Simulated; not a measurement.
# C3, between Au atomic chains under bias

Wanted: I(V), the voltage drop and T(E, V).

Program: an electronic-structure code. Level of theory: DFT PBE, plane waves, PAW; relaxation of a junction, electrodes held but for their tips, in the first sound run; inputs show where later runs differ. Results are calculated unless marked as measured.

**1. Set-up**

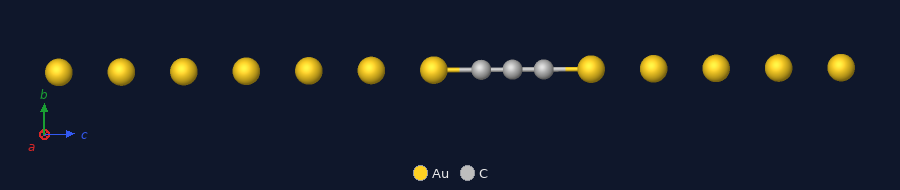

Start, viewed in part; gold yellow, carbon light grey. Drawn is a stretch of 33 Å of the 85 Å that the atoms span along c, seen along the normal of the bc plane.

The cell holds 35 atoms: 32 Au and 3 C. Cell: a = 6.000 Å, b = 6.000 Å, c = 98.543 Å, α = 90.0°, β = 90.0°, γ = 90.0°. Electrodes: Au atomic chain; the apex atoms were set 6.543 Å apart. Regions: lower lead, 16 atoms (16 Au); bridge, 3 atoms (3 C); upper lead, 16 atoms (16 Au). Vacuum lies along a, b and c.

**2. Relaxation of the scattering region**

The bridge and the electrodes' tips relax, while 28 atoms stay at the lead's spacing, so that the ends still repeat as a lead. The cutoff is set under the files' recommended one to save time.

input.yaml

```yaml
crystal:
  lattice:
    - [6.0, 0.0, 0.0]
    - [0.0, 6.0, 0.0]
    - [0.0, 0.0, 98.5432]
  atoms:
    - { symbol: Au, position: [0.5, 0.5, 0.0] }
    - { symbol: Au, position: [0.5, 0.5, 0.026384367] }
    - { symbol: Au, position: [0.5, 0.5, 0.052768735] }
    - { symbol: Au, position: [0.5, 0.5, 0.079153102] }
    - { symbol: Au, position: [0.5, 0.5, 0.10553747] }
    - { symbol: Au, position: [0.5, 0.5, 0.131921837] }
    - { symbol: Au, position: [0.5, 0.5, 0.158306205] }
    - { symbol: Au, position: [0.5, 0.5, 0.184690572] }
    - { symbol: Au, position: [0.5, 0.5, 0.21107494] }
    - { symbol: Au, position: [0.5, 0.5, 0.237459307] }
    - { symbol: Au, position: [0.5, 0.5, 0.263843675] }
    - { symbol: Au, position: [0.5, 0.5, 0.290228042] }
    - { symbol: Au, position: [0.5, 0.5, 0.31661241] }
    - { symbol: Au, position: [0.5, 0.5, 0.342996777] }
    - { symbol: Au, position: [0.5, 0.5, 0.369381145] }
    - { symbol: Au, position: [0.5, 0.5, 0.395765512] }
    - { symbol: C, position: [0.5, 0.5, 0.415772981], spin: 0.4 }
    - { symbol: C, position: [0.5, 0.5, 0.428965165], spin: 0.4 }
    - { symbol: C, position: [0.5, 0.5, 0.442157348], spin: 0.4 }
    - { symbol: Au, position: [0.5, 0.5, 0.462164817] }
    - { symbol: Au, position: [0.5, 0.5, 0.488549185] }
    - { symbol: Au, position: [0.5, 0.5, 0.514933552] }
    - { symbol: Au, position: [0.5, 0.5, 0.541317919] }
    - { symbol: Au, position: [0.5, 0.5, 0.567702287] }
    - { symbol: Au, position: [0.5, 0.5, 0.594086654] }
    - { symbol: Au, position: [0.5, 0.5, 0.620471022] }
    - { symbol: Au, position: [0.5, 0.5, 0.646855389] }
    - { symbol: Au, position: [0.5, 0.5, 0.673239757] }
    - { symbol: Au, position: [0.5, 0.5, 0.699624124] }
    - { symbol: Au, position: [0.5, 0.5, 0.726008492] }
    - { symbol: Au, position: [0.5, 0.5, 0.752392859] }
    - { symbol: Au, position: [0.5, 0.5, 0.778777227] }
    - { symbol: Au, position: [0.5, 0.5, 0.805161594] }
    - { symbol: Au, position: [0.5, 0.5, 0.831545962] }
    - { symbol: Au, position: [0.5, 0.5, 0.857930329] }
magnetization:
  spin_polarized: true
kpoints:
  mp_grid: { grid: [1, 1, 1] }
scf:
  occupations: { method: fermi_dirac, width: 0.1 }
hamiltonian:
  xc: pbe
relax:
  constraints:
    - { sites: [0, 1, 2, 3, 4, 5, 6, 7, 8, 9, 10, 11, 12, 13, 21, 22, 23, 24, 25, 26, 27, 28, 29, 30, 31, 32, 33, 34] }
  f_tol: 0.07
  max_steps: 30
basis:
  ecutwfc: "340 eV"
```

Launch:

```bash
dft run input.yaml --threads 4 --pin off --max-ram 16384MiB --backend cpu --events-out ev --progress --plain --runs-dir out
```

Numbers of over 12 decimals in the logs are rounded to 6 here.

What it wrote:

```text
Warning: basis.ecutwfc = 340 eV is below the records' recommended 420 eV, and the density's cutoff is lower with it unless basis.ecutrho_ratio is high enough to keep the records' density cutoff: compare with a run at a higher cutoff
Engine: dft, aarch64-unknown-linux-gnu
Pseudopotentials: kind: paw
Pseudopotential: Au, paw, valence charge 19, recommended cutoff 420 eV (normal), Au.paw
Pseudopotential: C, paw, valence charge 4, recommended cutoff 420 eV (normal), C.paw
Functional definition: PBE
  parameter kappa = 0.804
  parameter beta = 0.066725
  exchange = pbe_x(kappa = kappa, mu = beta*pi^2/3)
  correlation = pbe_c(beta = beta)
Crystal: 35 atoms, lattice volume = 3547.555 Å³
Basis set: ecut = 340 eV, 50293 PW (Γ), exchange–correlation on 80×80×1200 points (8 copies of the dense FFT grid, shifted against one another)
Bands: 373, of which v1, the nominal top of the filled ones, is band 310 counted from 1 (309 counted from 0)
Symmetry: 16 space group operations
Space group: P4/mmm (ITA 123), of the structure as read, at distance tolerance 1.5e-4 Å
Magnetic group: BNS 123.339 (UNI 999), of the structure as read, at distance tolerance 1.5e-4 Å
k-points: 1
Non-local potential: Au, projectors of the file, l = 0: 3, l = 1: 2, l = 2: 2, l = 3: 1
Non-local potential: C, projectors of the file, l = 0: 2, l = 1: 2, l = 2: 1
PAW form: soft (Blöchl's): semilocal exchange-correlation on the pseudo side does not see the compensation charge
PAW one-centre angular grid: Au, 590 points (default); XC on 64 Gauss nodes
PAW one-centre angular grid: C, 110 points (default); XC on 64 Gauss nodes
Initial density: superposition of atomic densities (neutral atoms: chi_scale 0, normalization atom)
Starting moments: Σ|m| = 1.2 μB on 3 of 35 sites
Initial wavefunctions: pseudopotential atomic-orbital guess
Functional: x = pbe(κ = 0.804, μ = 0.219515), c = pbe(β = 0.066725)
SCF iter   1: F=—  HF=-421491.823256 eV  |F-HF|=—  |Δ(HF+E_count)|=         —  Δρ=1.68e-2 (↑1.48e-2 ↓1.68e-2)  dr2=8.00e1  dr2_m=1.10e-1  M=0.579 μB ∫|m|=0.737 μB  β_m=0.30  ethr=3.10e-3  ⟨swp⟩=6.0  Hψ=2922  notcnv=0  defer=4
preconditioner: auto → none  [metal: Δε(μ)=0.006 eV  Ē_g=6.108 eV  σ=0.100 eV  W_gap=0.02  n_scr=462 (ndim 8)  ℏωp=11.9 eV  f_vac=0.650  D(μ)=59.96/eV (n_scr^D=342)  sad-step TF]
SCF iter   2: F=—  HF=-421484.155553 eV  |F-HF|=—  |Δ(HF+E_count)|=    7.67e0  Δρ=7.06e-3 (↑6.78e-3 ↓7.06e-3)  dr2=1.11e1  dr2_m=9.36e-2  M=0.037 μB ∫|m|=0.326 μB  β_m=0.30  ethr=3.10e-3  ⟨swp⟩=2.5  Hψ=1256  notcnv=0  defer=80
preconditioner: auto → Resta (q_TF=auto, 2.040 Å⁻¹)  ε∞=4.4  [insulator: Δε(μ)=0.307 eV  Ē_g=6.416 eV  σ=0.100 eV  W_gap=0.63  n_scr=462 (ndim 8)  ℏωp=11.9 eV  f_vac=0.652  D(μ)=40.82/eV (n_scr^D=168)  ε∞_Penn≈4.4  vacuum switching on, ρ_ref=3.0e-3 e/Å³]
spin=Collinear: Resta preconditioning applied to the charge; magnetization (m = ρ↑ − ρ↓) channel mixes plain (no charge-response kernel on spin).
SCF iter   3: F=—  HF=-421488.751070 eV  |F-HF|=—  |Δ(HF+E_count)|=    4.60e0  Δρ=1.40e-2 (↑1.27e-2 ↓1.40e-2)  dr2=6.71e2  dr2_m=5.62e-2  M=0.047 μB ∫|m|=0.139 μB  β_m=0.30  ethr=1.80e-3  ⟨swp⟩=3.0  Hψ=1266  notcnv=0  defer=92
SCF iter   4: F=—  HF=-421485.020427 eV  |F-HF|=—  |Δ(HF+E_count)|=    3.73e0  Δρ=5.77e-3 (↑5.76e-3 ↓5.77e-3)  dr2=8.89e1  dr2_m=2.05e-2  M=0.041 μB ∫|m|=0.229 μB  β_m=0.30  ethr=1.80e-3  ⟨swp⟩=3.0  Hψ=894  notcnv=0  defer=86
SCF iter   5: F=—  HF=-421483.976158 eV  |F-HF|=—  |Δ(HF+E_count)|=    1.04e0  Δρ=5.26e-3 (↑5.26e-3 ↓4.93e-3)  dr2=2.68e2  dr2_m=1.53e-2  M=0.007 μB ∫|m|=0.129 μB  β_m=0.30  ethr=1.80e-3  ⟨swp⟩=3.0  Hψ=875  notcnv=0  defer=94
SCF iter   6: F=—  HF=-421503.749150 eV  |F-HF|=—  |Δ(HF+E_count)|=    1.98e1  Δρ=2.01e-2 (↑1.98e-2 ↓2.01e-2)  dr2=5.54e3  dr2_m=9.37e-3  M=0.006 μB ∫|m|=0.062 μB  β_m=0.30  ethr=1.80e-3  ⟨swp⟩=3.5  Hψ=895  notcnv=0  defer=88
SCF iter   7: F=—  HF=-421490.781946 eV  |F-HF|=—  |Δ(HF+E_count)|=    1.30e1  Δρ=1.18e-2 (↑1.18e-2 ↓1.17e-2)  dr2=3.82e2  dr2_m=4.31e-3  M=0.007 μB ∫|m|=0.059 μB  β_m=0.30  ethr=1.80e-3  ⟨swp⟩=3.0  Hψ=922  notcnv=0  defer=72
SCF iter   8: F=—  HF=-421483.426211 eV  |F-HF|=—  |Δ(HF+E_count)|=    7.36e0  Δρ=3.70e-3 (↑3.70e-3 ↓3.47e-3)  dr2=2.53e1  dr2_m=2.21e-3  M=0.008 μB ∫|m|=0.055 μB  β_m=0.30  ethr=1.80e-3  ⟨swp⟩=3.0  Hψ=890  notcnv=0  defer=90
SCF iter   9: F=—  HF=-421483.100888 eV  |F-HF|=—  |Δ(HF+E_count)|=   3.25e-1  Δρ=3.14e-3 (↑3.14e-3 ↓2.94e-3)  dr2=1.14e1  dr2_m=1.25e-3  M=0.006 μB ∫|m|=0.044 μB  β_m=0.30  ethr=1.80e-3  ⟨swp⟩=1.0  Hψ=858  notcnv=0  defer=90
SCF iter  10: F=—  HF=-421482.630106 eV  |F-HF|=—  |Δ(HF+E_count)|=   4.71e-1  Δρ=2.04e-3 (↑2.04e-3 ↓1.94e-3)  dr2=1.49e1  dr2_m=6.20e-4  M=0.004 μB ∫|m|=0.044 μB  β_m=0.30  ethr=1.80e-3  ⟨swp⟩=2.0  Hψ=666  notcnv=0  defer=90
SCF iter  11: F=—  HF=-421482.408222 eV  |F-HF|=—  |Δ(HF+E_count)|=   2.22e-1  Δρ=1.33e-3 (↑1.31e-3 ↓1.33e-3)  dr2=3.26e0  dr2_m=2.08e-4  M=0.014 μB ∫|m|=0.051 μB  β_m=0.30  ethr=1.80e-3  ⟨swp⟩=1.0  Hψ=858  notcnv=0  defer=94
Mixer restart at iter 11: flushing history
spin-set hold released at iteration 11 (site moments contracting): the magnetisation degrees of freedom join the quasi-Newton model from the next iteration; the mixer history was flushed
SCF iter  12: F=—  HF=-421491.523014 eV  |F-HF|=—  |Δ(HF+E_count)|=    9.11e0  Δρ=1.10e-2 (↑1.09e-2 ↓1.10e-2)  dr2=1.60e3  dr2_m=3.50e-4  M=0.001 μB ∫|m|=0.018 μB  β_m=0.05  ethr=5.26e-4  ⟨swp⟩=4.0  Hψ=1746  notcnv=0  defer=92  recentre
SCF iter  13: F=—  HF=-421482.499339 eV  |F-HF|=—  |Δ(HF+E_count)|=    9.02e0  Δρ=1.84e-3 (↑1.84e-3 ↓1.83e-3)  dr2=4.61e1  dr2_m=2.43e-4  M=0.008 μB ∫|m|=0.046 μB  β_m=0.03  ethr=5.26e-4  ⟨swp⟩=3.0  Hψ=878  notcnv=0  defer=84
SCF iter  14: F=—  HF=-421482.388380 eV  |F-HF|=—  |Δ(HF+E_count)|=   1.11e-1  Δρ=1.01e-3 (↑1.01e-3 ↓9.79e-4)  dr2=6.73e0  dr2_m=2.46e-4  M=0.008 μB ∫|m|=0.043 μB  β_m=0.05  ethr=5.26e-4  ⟨swp⟩=1.0  Hψ=858  notcnv=0  defer=85
SCF iter  15: F=—  HF=-421482.361423 eV  |F-HF|=—  |Δ(HF+E_count)|=   2.70e-2  Δρ=7.20e-4 (↑7.20e-4 ↓6.97e-4)  dr2=4.30e-1  dr2_m=1.92e-4  M=0.011 μB ∫|m|=0.042 μB  β_m=0.09  ethr=5.26e-4  ⟨swp⟩=1.0  Hψ=652  notcnv=0  defer=85
SCF iter  16: F=—  HF=-421482.365405 eV  |F-HF|=—  |Δ(HF+E_count)|=   3.98e-3  Δρ=8.18e-4 (↑8.18e-4 ↓8.13e-4)  dr2=9.97e-1  dr2_m=1.59e-4  M=0.013 μB ∫|m|=0.044 μB  β_m=0.13  ethr=6.93e-5  ⟨swp⟩=1.0  Hψ=652  notcnv=0  defer=85  recentre
SCF iter  17: F=—  HF=-421482.360175 eV  |F-HF|=—  |Δ(HF+E_count)|=   5.23e-3  Δρ=7.26e-4 (↑7.05e-4 ↓7.26e-4)  dr2=1.15e0  dr2_m=1.17e-4  M=0.017 μB ∫|m|=0.047 μB  β_m=0.06  ethr=6.93e-5  ⟨swp⟩=1.0  Hψ=652  notcnv=0  defer=85
[...]
SCF iter  34: F=—  HF=-421482.609293 eV  |F-HF|=—  |Δ(HF+E_count)|=   4.14e-5  Δρ=6.56e-6 (↑6.56e-6 ↓5.18e-6)  dr2=7.29e-5  dr2_m=3.90e-7  M=0.002 μB ∫|m|=0.005 μB  β_m=0.13  ethr=4.24e-9  ⟨swp⟩=2.0  Hψ=972  notcnv=0  defer=91  recentre
SCF iter  35: F=—  HF=-421482.609289 eV  |F-HF|=—  |Δ(HF+E_count)|=   4.03e-6  Δρ=4.71e-6 (↑4.41e-6 ↓4.71e-6)  dr2=4.35e-5  dr2_m=3.06e-7  M=0.002 μB ∫|m|=0.004 μB  β_m=0.11  ethr=4.24e-9  ⟨swp⟩=1.0  Hψ=652  notcnv=0  defer=91
SCF iter  36: F=—  HF=-421482.609308 eV  |F-HF|=—  |Δ(HF+E_count)|=   1.93e-5  Δρ=4.14e-6 (↑3.76e-6 ↓4.14e-6)  dr2=4.76e-5  dr2_m=2.36e-7  M=0.001 μB ∫|m|=0.004 μB  β_m=0.09  ethr=4.24e-9  ⟨swp⟩=2.0  Hψ=663  notcnv=0  defer=91
SCF iter  37: F=—  HF=-421482.609311 eV  |F-HF|=—  |Δ(HF+E_count)|=   2.99e-6  Δρ=3.28e-6 (↑3.28e-6 ↓3.26e-6)  dr2=1.11e-6  dr2_m=1.96e-7  M=0.001 μB ∫|m|=0.004 μB  β_m=0.14  ethr=4.24e-9  ⟨swp⟩=1.0  Hψ=652  notcnv=0  defer=91
SCF iter  38: F=—  HF=-421482.609320 eV  |F-HF|=—  |Δ(HF+E_count)|=   8.21e-6  Δρ=2.77e-6 (↑2.77e-6 ↓2.64e-6)  dr2=3.29e-6  dr2_m=1.45e-7  M=0.001 μB ∫|m|=0.003 μB  β_m=0.14  ethr=1.80e-10  ⟨swp⟩=2.0  Hψ=1020  notcnv=0  defer=91
SCF iter  39: F=—  HF=-421482.609324 eV  |F-HF|=—  |Δ(HF+E_count)|=   4.22e-6  Δρ=1.99e-6 (↑1.80e-6 ↓1.99e-6)  dr2=3.86e-6  dr2_m=8.13e-8  M=0.001 μB ∫|m|=0.002 μB  β_m=0.14  ethr=1.80e-10  ⟨swp⟩=2.0  Hψ=1024  notcnv=0  defer=91
SCF iter  40: F=—  HF=-421482.609322 eV  |F-HF|=—  |Δ(HF+E_count)|=   2.26e-6  Δρ=1.52e-6 (↑1.52e-6 ↓1.08e-6)  dr2=7.62e-6  dr2_m=2.71e-8  M=0.000 μB ∫|m|=0.001 μB  β_m=0.10  ethr=1.80e-10  ⟨swp⟩=3.0  Hψ=1028  notcnv=0  defer=91
SCF iter  41: F=—  HF=-421482.609321 eV  |F-HF|=—  |Δ(HF+E_count)|=   3.58e-7  Δρ=1.19e-6 (↑1.04e-6 ↓1.19e-6)  dr2=8.15e-7  dr2_m=1.80e-8  M=0.000 μB ∫|m|=0.001 μB  β_m=0.10  ethr=1.80e-10  ⟨swp⟩=2.0  Hψ=691  notcnv=0  defer=91
iter 42 did not close the SCF: its close was put off for a magnetic moment that had not settled (scf_convergence_deferred on its scf_iter line)
SCF iter  42: F=-421482.609326 eV  HF=-421482.609323 eV  |F-HF|=3.71e-6  |Δ(HF+E_count)|=   1.33e-6  Δρ=8.61e-7 (↑7.54e-7 ↓8.61e-7)  dr2=7.42e-8  dr2_m=9.07e-9  M=0.000 μB ∫|m|=0.001 μB  β_m=0.16  ethr=1.61e-11  ⟨swp⟩=1.0  Hψ=1450  notcnv=0
SCF iter  43: F=—  HF=-421482.609324 eV  |F-HF|=—  |Δ(HF+E_count)|=   1.94e-6  Δρ=6.03e-7 (↑6.03e-7 ↓6.03e-7)  dr2=1.40e-7  dr2_m=3.70e-9  M=0.000 μB ∫|m|=0.000 μB  β_m=0.28  ethr=1.20e-11  ⟨swp⟩=3.0  Hψ=1032  notcnv=0  defer=90
SCF iter  44: F=—  HF=-421482.609326 eV  |F-HF|=—  |Δ(HF+E_count)|=   1.11e-6  Δρ=5.97e-7 (↑5.77e-7 ↓5.97e-7)  dr2=6.59e-7  dr2_m=1.55e-9  M=0.000 μB ∫|m|=0.000 μB  β_m=0.19  ethr=1.20e-11  ⟨swp⟩=2.0  Hψ=1020  notcnv=0  defer=90  recentre
SCF iter  45: F=—  HF=-421482.609326 eV  |F-HF|=—  |Δ(HF+E_count)|=   1.18e-7  Δρ=5.51e-7 (↑4.76e-7 ↓5.51e-7)  dr2=6.53e-7  dr2_m=1.42e-9  M=0.000 μB ∫|m|=0.000 μB  β_m=0.13  ethr=1.20e-11  ⟨swp⟩=2.0  Hψ=690  notcnv=0  defer=90
SCF iter  46: F=—  HF=-421482.609326 eV  |F-HF|=—  |Δ(HF+E_count)|=   5.36e-7  Δρ=9.04e-7 (↑9.04e-7 ↓8.88e-7)  dr2=1.24e-5  dr2_m=4.23e-10  M=0.000 μB ∫|m|=0.000 μB  β_m=0.08  ethr=1.20e-11  ⟨swp⟩=2.0  Hψ=1020  notcnv=0  defer=90  recentre
SCF iter  47: F=-421482.609326 eV  HF=-421482.609326 eV  |F-HF|=2.94e-8  |Δ(HF+E_count)|=   6.94e-8  Δρ=1.55e-7 (↑1.44e-7 ↓1.55e-7)  dr2=4.37e-8  dr2_m=8.87e-11  M=0.000 μB ∫|m|=0.000 μB  ethr=1.20e-11  ⟨swp⟩=1.0  Hψ=1450  notcnv=0
SCF 1 converged in 47 iterations: F = -421482.609326 eV  dr2 = 4.37e-8
  greatest PAW one-centre occupation: 1.001 electrons in one spin orbital (limit 2), on the Au atom at site 15 (counted from 0), in its partial waves of l = 0
iteration 47: the least curvature of the free energy that was read at this close is 0.535 (0.694 in the run's own bands): not negative
SCF converged after 20 iterations
Magnetization: 0.0001 μB (310.0000 up, 310.0000 down)
Absolute magnetization: 0.0002 μB (∫|ρ↑−ρ↓|, with the PAW one-centre terms)
Spin contamination: 0.0000 ħ² per cell (⟨S²⟩ above its minimum at these occupations)
Per-site moments (μB) at R_I (Å): [(2.8082403721995258e-9, 1.072500), (-6.149433088197296e-9, 1.072500), (1.5973060174071375e-8, 1.072500), (-2.114007340375224e-8, 1.072500), (2.5720791731553993e-8, 1.072500), (-4.58651333438054e-8, 1.072500), (6.837481834733411e-10, 1.072500), (-6.003780455385833e-8, 1.072500), (-1.3705234275550844e-7, 1.072500), (-1.387283183880944e-7, 1.072500), (-6.059841086852502e-7, 1.072500),  [...]
Free energy (F): -421482.609326 eV
Harris-Foulkes:  -421482.609326 eV  (|F-HF|=5.68e-8)
Internal energy: -421481.239774 eV  (E = F + TS)
E sigma→0 (E₀):  -421481.924550 eV
Entropy (-TS):   -1.369553 eV (-39.130 meV/atom)
Fermi energy:    -2.336752 eV
--- Per-component energies (eV) ---
  E_band       = -19182.576305
  E_kinetic    = 19623.020512
  E_local      = -332785.744800  (includes V_loc(G=0)·N_el)
  E_nonlocal   = 2471.763753
  E_hartree    = 156018.220744
  E_xc         = -7365.022456
  E_vxc        = -8873.093952  (∫ρ·V_xc dr)
  E_paw        = -310942.165544  (= ΣΔE_a)
  E_vpaw       = -11655.207936  (= ΣTr[D̂ρ^β])
  E_aug_tail   = 0.118334  (compensation charges beyond the density's cutoff)
  E_ewald      = 51498.569682
  E_smearing   = -1.369553  (= −TS)
  E_closure    = -0.000000  (closes the sum)
  Σ components = -421482.609326   (vs F -421482.609326, Δ=0.00e0)
--- Forces (eV/Å), atoms counted from 1 ---
  atom   1  Au     0.00000000     0.00000000     0.46369199
  atom   2  Au    -0.00000000     0.00000000    -0.41474033
  atom   3  Au     0.00000000     0.00000000     0.10789605
  atom   4  Au     0.00000000     0.00000000    -0.01338057
  atom   5  Au     0.00000000     0.00000000    -0.01999759
[...]
atom  24  Au     0.00000000     0.00000000     0.09515264
  atom  25  Au     0.00000000     0.00000000    -0.01967810
  atom  26  Au     0.00000000    -0.00000000    -0.00838651
  atom  27  Au    -0.00000000     0.00000000     0.02493693
  atom  28  Au    -0.00000000     0.00000000    -0.03902048
  atom  29  Au     0.00000000    -0.00000000     0.04191493
  atom  30  Au    -0.00000000     0.00000000    -0.03275682
  atom  31  Au     0.00000000     0.00000000     0.01999759
  atom  32  Au     0.00000000     0.00000000     0.01338057
  atom  33  Au     0.00000000     0.00000000    -0.10789605
  atom  34  Au    -0.00000000     0.00000000     0.41474033
  atom  35  Au    -0.00000000     0.00000000    -0.46369199
  max |Σ_I F_I| component: 5.55e-17 eV/Å
--- Relaxed structure (4 steps of the walk, 4 accepted, 0 SCFs on fresh bases) ---
  F+E_penalty+E_count = -421482.60932624 eV   max|allowed force component| = 1.040e-3 eV/Å
  atoms:
    - { symbol: Au, position: [0.5, 0.5, 4.285714709704815e-11] }
    - { symbol: Au, position: [0.5, 0.5, 0.026384] }
    - { symbol: Au, position: [0.5, 0.5, 0.052769] }
    - { symbol: Au, position: [0.5, 0.5, 0.079153] }
    - { symbol: Au, position: [0.5, 0.5, 0.105537] }
    - { symbol: Au, position: [0.5, 0.5, 0.131922] }
    - { symbol: Au, position: [0.5, 0.5, 0.158306] }
    - { symbol: Au, position: [0.5, 0.5, 0.184691] }
[...]
- { symbol: C, position: [0.5, 0.5, 0.415865] }
    - { symbol: C, position: [0.5, 0.5, 0.428965] }
    - { symbol: C, position: [0.5, 0.5, 0.442065] }
[...]
- { symbol: Au, position: [0.5, 0.5, 0.567702] }
    - { symbol: Au, position: [0.5, 0.5, 0.594087] }
    - { symbol: Au, position: [0.5, 0.5, 0.620471] }
    - { symbol: Au, position: [0.5, 0.5, 0.646855] }
    - { symbol: Au, position: [0.5, 0.5, 0.673240] }
    - { symbol: Au, position: [0.5, 0.5, 0.699624] }
    - { symbol: Au, position: [0.5, 0.5, 0.726008] }
    - { symbol: Au, position: [0.5, 0.5, 0.752393] }
    - { symbol: Au, position: [0.5, 0.5, 0.778777] }
    - { symbol: Au, position: [0.5, 0.5, 0.805162] }
    - { symbol: Au, position: [0.5, 0.5, 0.831546] }
    - { symbol: Au, position: [0.5, 0.5, 0.857930] }
```

The job ended after 16 min (4 threads of Arm Neoverse V1, shared host; peak memory 4.8 GiB).

(Continued in part 2 of 3.)

[Logs are printed without paths, hosts, clocks, repeated set-up lines and the standing remarks that a program may print on its own settings, such as how far it seeks lower states.]

[Hosts, paths, dates, database ids (printed as entryN), source tags and the programs' standing remarks are cut or masked in the printed files.]
